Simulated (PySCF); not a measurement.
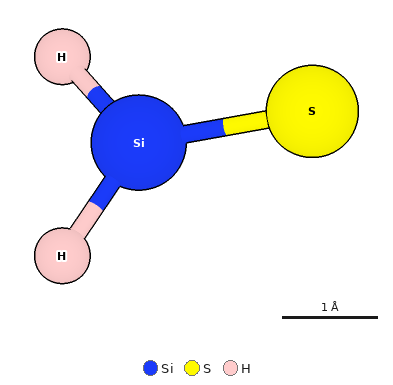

Figure 1. The input geometry (ball-and-stick view, seen at a tilt). Bond lengths as drawn: H–Si 1.49 Å and S–Si 1.94 Å.

Frequency calculation, with input and output: SiH$_{2}$S

The run: frequency calculation of SiH$_{2}$S. Method and program: RKS PBE0-D4/def2-TZVP, density fitting (PySCF 2.14.0).

The geometry comes from this level: PBE0-D4/def2-TZVP.

Input file:
```python
import json, numpy as np
from pyscf import gto, scf, dft, mp, cc
EV, BOHR = 27.211386245988, 0.529177210903
mol = gto.M(atom="""
Si -0.654616 -0.311382 0.920211
S -1.679604 1.326129 0.768167
H -0.986228 -1.590626 0.242450
H 0.578648 -0.472864 1.731859
""", basis="def2-tzvp", charge=0, spin=0, max_memory=8670, verbose=0)
def mean_field(mol, dm=None):
    mf = dft.RKS(mol, xc="pbe0").density_fit()
    mf.conv_tol = 1e-9; mf.grids.level = 4
    mf.kernel(dm0=dm)
    if not mf.converged: mf = mf.newton().run(mf.mo_coeff, mf.mo_occ)
    assert mf.converged
    return mf
def d4(mol):
    from pyscf.dispersion.dftd4 import DFTD4Dispersion
    real = gto.M(atom=[(mol.atom_pure_symbol(i), mol.atom_coord(i)) for i in range(4)], unit='B', charge=mol.charge, spin=None, basis='def2-svp', verbose=0)
    r = DFTD4Dispersion(real, xc="pbe0", atm=True).get_dispersion(grad=True); return r["energy"], r["gradient"]
def energy_and_gradient(mol, dm=None):
    mf = mean_field(mol, dm); e, g = d4(mol)
    return mf, (mf.e_tot + e) * EV, (mf.nuc_grad_method().kernel()[:4] + g) * EV / BOHR
out = {}
from pyscf.hessian import thermo
mf = mean_field(mol); n = mol.natm; h = mf.Hessian().kernel(); x0 = mol.atom_coords()
for i in range(n):
    for a in range(3):
        g = []
        for s in (1, -1):
            x = x0.copy(); x[i, a] += s * 0.005; g.append(d4(mol.set_geom_(x, unit='B', inplace=False))[1])
        h[i, :, a, :] += (g[0] - g[1]) / 0.01
for i in range(n): h[i, i] -= h[i].sum(0)  # translational sum rule: the analytic Hessian lacks the grid's response
w = thermo.harmonic_analysis(mol, h, imaginary_freq=False)['freq_wavenumber']; r = w[w > 0] * 1.239842e-4; T = [298.15, 498.15, 698.15, 898.15]
print("Vibrations: " + " ".join(f"{a:.2f}" for a in w) + f" cm⁻¹, zero-point energy {r.sum() / 2:.6f} eV")
A = [r.sum() / 2 + 8.617333e-5 * t * np.log(1 - np.exp(-r / 8.617333e-5 / t)).sum() for t in T]
out.update(energy=(mf.e_tot + d4(mol)[0]) * EV, converged=True, hessian=(h.transpose(0, 2, 1, 3).reshape(3 * n, -1) * EV / BOHR**2).round(5).tolist(), temperatures=T, free_energy=A)
out['s2'] = mf.spin_square()[0]; out['nelec'] = mol.nelec
print(f"Total energy {out['energy']:.6f} eV, <S^2> {out['s2']:.4f}")
json.dump(out, open("out.json", "w"), default=float)
```

Run on 4 threads of Arm Neoverse V1, 23 GiB of memory available, shared host.

Launch command:
```bash
OMP_NUM_THREADS=4 python run.py
```

What the program printed:
```
Vibrations: 618.74 641.56 738.69 1002.54 2220.71 2232.99 cm⁻¹, zero-point energy 0.462165 eV
Total energy -18738.908195 eV, <S^2> 0.0000
```

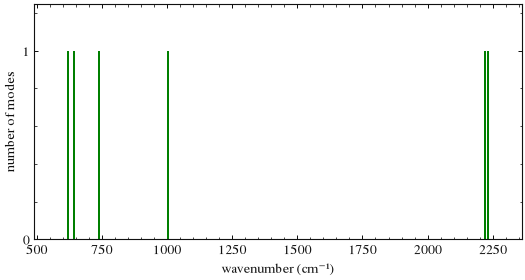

Figure 2. Harmonic vibrational wavenumbers from the force constants; neighbouring modes closer than 7 cm⁻¹ are counted in one stick. 6 modes from 619 to 2233 cm⁻¹, none imaginary.

Key numbers:

```csv
quantity,value
outcome,converged
total energy,−18738.9082 eV
wall time,20 s (CPU time 68 s)
peak memory,1.2 GiB
```
